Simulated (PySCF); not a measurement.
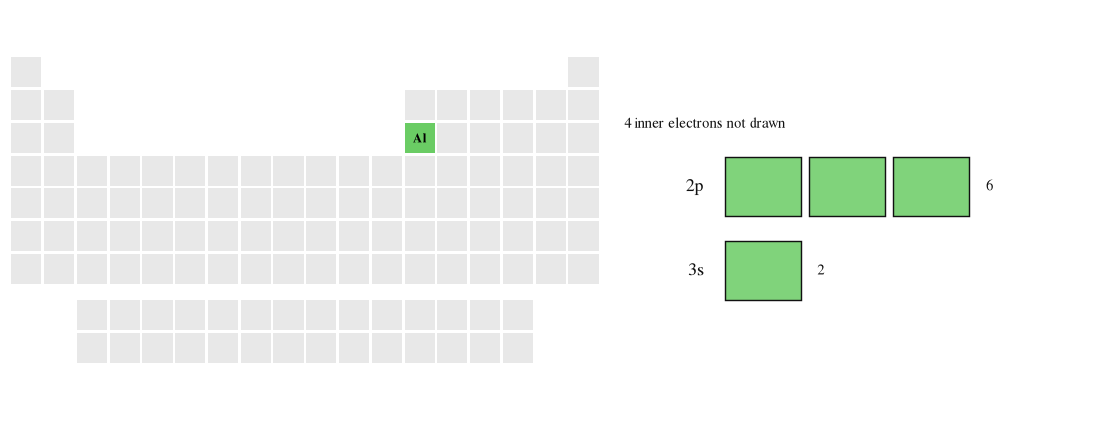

Figure 1. Left, the place of aluminium in the periodic table; right, the outer shells of the nominal configuration: a box for each of the 2l + 1 orbitals, shaded by the share of the shell that is filled, with the electron count at the right.

Run report: Al⁺, atomic calculation

Al⁺, configuration 1s2 2s2 2p6 3s2, multiplicity 1. Level asked for: unrestricted r2SCAN, jorge-DZP-DKH, spin-free X2C-1e, Gaussian nucleus (PySCF).

### The input
```python
from pyscf import gto, scf, dft, mp, cc
import basis_set_exchange as bse
mol = gto.M(atom="Al 0 0 0", charge=1, spin=0, symmetry="D2h",
            basis=gto.basis.parse(bse.get_basis("jorge-DZP-DKH", elements=["Al"], fmt="nwchem", header=False)),
            nucmod="G")
mf = dft.UKS(mol, xc="R2SCAN").sfx2c1e()
mf.irrep_nelec = {'Ag': (3, 3), 'B1u': (1, 1), 'B2u': (1, 1), 'B3u': (1, 1)}
mf.kernel()
```

The script is an equivalent of what the driver set up; the driver computed the properties (radii, ⟨L²⟩, response) afterwards. It also set what the script leaves out: max_cycle = 5, guess = minao. It held the occupations shell by shell, which the script's counts by irreducible representation don't always enforce.

Hardware: 1 thread of AMD EPYC, 163 GiB of memory available, shared host.

The run was one of a batch that the task file lists, launched with:
```bash
OMP_NUM_THREADS=1 python <driver script> TASK.json OUT
```

### Output (extracts)
```
damping factor = 0
level_shift factor = 0
DIIS = <class 'pyscf.scf.diis.CDIIS'>
diis_start_cycle = 1
diis_space = 10
diis_damp = 0
SCF conv_tol = 1e-09
SCF conv_tol_grad = None
number electrons alpha = 6  beta = 6
irrep_nelec {'Ag': (3, 3), 'B1g': (0, 0), 'B2g': (0, 0), 'B3g': (0, 0), 'B1u': (1, 1), 'B2u': (1, 1), 'B3u': (1, 1)}
XC functionals = R2SCAN
    J. W. Furness, A. D. Kaplan, J. Ning, J. P. Perdew, and J. Sun.,  J. Phys. Chem. Lett. 11, 8208-8215 (2020)
    J. W. Furness, A. D. Kaplan, J. Ning, J. P. Perdew, and J. Sun.,  J. Phys. Chem. Lett. 11, 9248-9248 (2020)
    J. W. Furness, A. D. Kaplan, J. Ning, J. P. Perdew, and J. Sun.,  J. Phys. Chem. Lett. 11, 8208-8215 (2020)
    J. W. Furness, A. D. Kaplan, J. Ning, J. P. Perdew, and J. Sun.,  J. Phys. Chem. Lett. 11, 9248-9248 (2020)
alpha HOMO (Ag) = -0.273958752628261  LUMO (B1u) = -0.0818766069732746
  HOMO = -0.273958752628  LUMO = -0.0818766069733  gap/eV = 5.22682
cycle= 1 E= -242.527129750107  delta_E= 0.208  |g|= 0.106  |ddm|= 0.399
alpha HOMO (Ag) = -0.573690932596186  LUMO (B1u) = -0.350484654786628
  HOMO = -0.573690932596  LUMO = -0.350484654787  gap/eV = 6.07375
cycle= 2 E= -242.539137093526  delta_E= -0.012  |g|= 0.0549  |ddm|= 0.667
alpha HOMO (Ag) = -0.555126131355458  LUMO (B1u) = -0.332004529075944
  HOMO = -0.555126131355  LUMO = -0.332004529076  gap/eV = 6.07145
cycle= 3 E= -242.539605172183  delta_E= -0.000468  |g|= 0.00367  |ddm|= 0.0285
alpha HOMO (Ag) = -0.548462694349929  LUMO (B1u) = -0.325044496431681
  HOMO = -0.54846269435  LUMO = -0.325044496432  gap/eV = 6.07952
cycle= 4 E= -242.539607058584  delta_E= -1.89e-06  |g|= 0.000135  |ddm|= 0.00221
alpha HOMO (Ag) = -0.548349512394395  LUMO (B1u) = -0.324897360602133
  HOMO = -0.548349512394  LUMO = -0.324897360602  gap/eV = 6.08044
cycle= 5 E= -242.539607065095  delta_E= -6.51e-09  |g|= 9.42e-06  |ddm|= 0.000471
SCF not converged.
SCF energy = -242.539607065095 after 5 cycles  <S^2> = -3.5527137e-15  2S+1 = 1
```

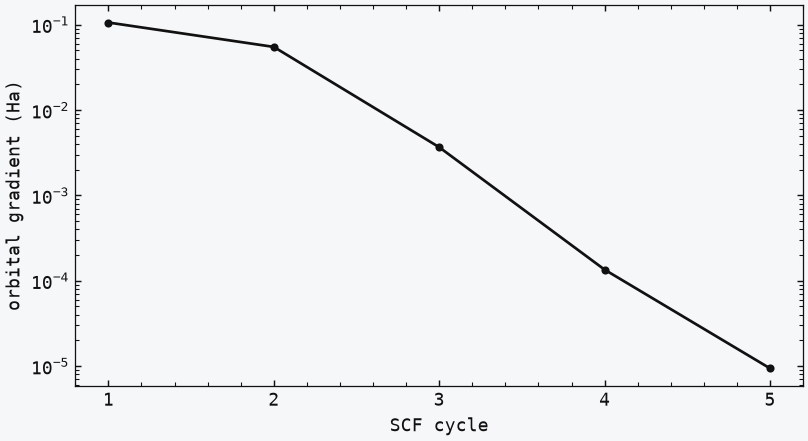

Figure 2. Convergence: orbital gradient against the SCF cycle. The residual is still falling at the last step (down to 9 × 10⁻⁶), so the run was stopped before it reached the threshold. It goes from 0.11 to 9.4×10⁻⁶ in 5 steps.

### What the run reported

- outcome: not converged
- total energy: −242.539607 hartree
- SCF iterations: 5

### Diagnosis

One thing in this input was made wrong on purpose: too few SCF iterations. The run did not meet its convergence test in 5 iterations, so its last values are not results.

The PySCF run behind this lasted 0.38 s of wall time on one thread of AMD EPYC 7R43. The machine was shared with other jobs, which can slow a run. Work shared with other runs, such as the integrals, isn't counted.
